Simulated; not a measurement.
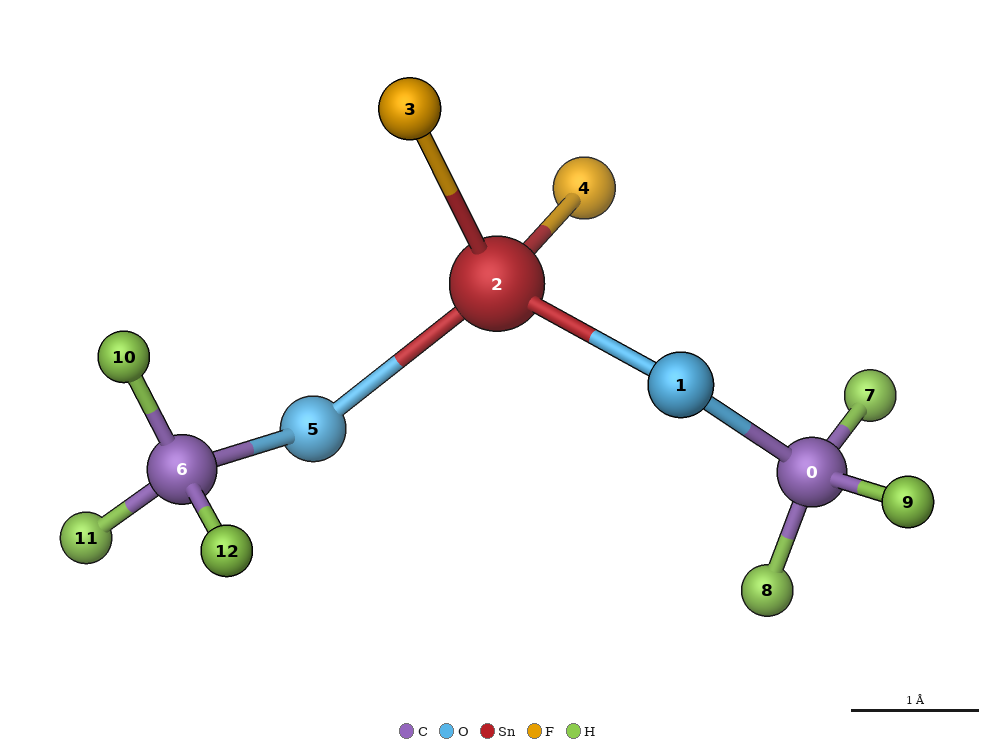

The structure as it stands in the input. Atoms are numbered from 0, in the order of the input.

The calculation was set up as follows.

```yaml
crystal:
  periodic: [false, false, false]
  atoms:
    - {symbol: C, position_ang: [-1.704670, 1.835624, -0.475602]}
    - {symbol: O, position_ang: [-0.316516, 1.578430, -0.328696]}
    - {symbol: Sn, position_ang: [0.322502, 0.242658, 0.904941]}
    - {symbol: F, position_ang: [2.103869, 0.717027, 1.349990]}
    - {symbol: F, position_ang: [-0.744955, 0.314325, 2.470749]}
    - {symbol: O, position_ang: [0.311807, -1.590034, 0.308616]}
    - {symbol: C, position_ang: [1.362414, -2.105075, -0.494913]}
    - {symbol: H, position_ang: [-2.189510, 2.053860, 0.480901]}
    - {symbol: H, position_ang: [-2.225454, 0.999181, -0.953974]}
    - {symbol: H, position_ang: [-1.798287, 2.712922, -1.118725]}
    - {symbol: H, position_ang: [2.346699, -1.941322, -0.045506]}
    - {symbol: H, position_ang: [1.196826, -3.180717, -0.582075]}
    - {symbol: H, position_ang: [1.355777, -1.671678, -1.500804]}
basis:
  gaussian: {orbitals: def2-SVP}
hamiltonian: {xc: {name: revPBE}}
md: {timestep: 1 fs, n_steps: 50, ensemble: nve, temperature: 300, initial_velocities: maxwell_boltzmann, seed: 746}
```

It was started with:

```sh
dft run in.yaml --threads 2 --pin off --events-out ev --progress --plain --max-ram 20480MiB --backend cpu
```

Output (its end):

```
mean field -17520.19628089 eV, -643.8553377070 hartree, gradient 2.1e-5 eV, S^2 0.000000; 0 other end points of the search recorded, 0 dependent functions left out
the calculation of the forces begins
reference -17520.19633819 eV, -643.8553398128 hartree; 37, 37 occupied and 103, 103 virtual orbitals, 1537 factors
1537 factors; their error is unknown
mean field -17520.19628089 eV, -643.8553377070 hartree, gradient 2.1e-5 eV, S^2 0.000000; 1 other end points of the search recorded, 0 dependent functions left out
the calculation of the forces begins
reference -17520.19633819 eV, -643.8553398128 hartree; 37, 37 occupied and 103, 103 virtual orbitals, 1537 factors
md step    50: t =    50.00 fs  T =   248.8 K  F+E_penalty+E_count = -17520.19628089 eV  E_kin = 0.353795 eV  conserved = -17519.84248577 eV  (32 SCF iters)
Total energy: -17520.19633819 eV, -643.8553398128 hartree
Atom 0 at    -1.725213     1.828879    -0.698282 Å, force     0.342509    -0.375892    -0.341976 eV/Å
Atom 1 at    -0.346687     1.639657    -0.370774 Å, force     0.367004    -0.605516     1.015813 eV/Å
Atom 2 at     0.305478     0.206506     0.967707 Å, force    -0.704791     0.435891    -1.303936 eV/Å
Atom 3 at     2.139232     0.734723     1.304760 Å, force     0.413853    -0.041500     0.132556 eV/Å
Atom 4 at    -0.666843     0.482911     2.641830 Å, force    -0.040118    -0.235811     0.053558 eV/Å
Atom 5 at     0.248933    -1.636695     0.061521 Å, force     0.349055     0.574813     0.479045 eV/Å
Atom 6 at     1.452722    -2.055053    -0.613743 Å, force     0.419574    -0.640830     0.471121 eV/Å
Atom 7 at    -2.391719     2.119722     0.188271 Å, force     0.521638    -0.079956    -0.889825 eV/Å
Atom 8 at    -2.125289     0.912688    -1.226919 Å, force    -0.200178     0.401830     0.378973 eV/Å
Atom 9 at    -1.622384     2.614048    -1.493719 Å, force    -0.734271     0.084414     0.422916 eV/Å
Atom 10 at     2.425215    -1.856385    -0.043215 Å, force    -0.774648     0.273724    -0.500689 eV/Å
Atom 11 at     1.401960    -3.190448    -0.583426 Å, force    -0.043937     0.678402    -0.574892 eV/Å
Atom 12 at     1.509941    -1.627655    -1.665970 Å, force     0.084312    -0.469567     0.657338 eV/Å
Dipole moment:    -0.147182    -0.276726    -0.384038 e Å
```

The calculation finished and met its thresholds.

Time and hardware: the run behind this (13 atoms in its input) needed 2 min (wall time) on 2 threads of AMD EPYC 7R13. The host was shared with other jobs. The program was a development build.
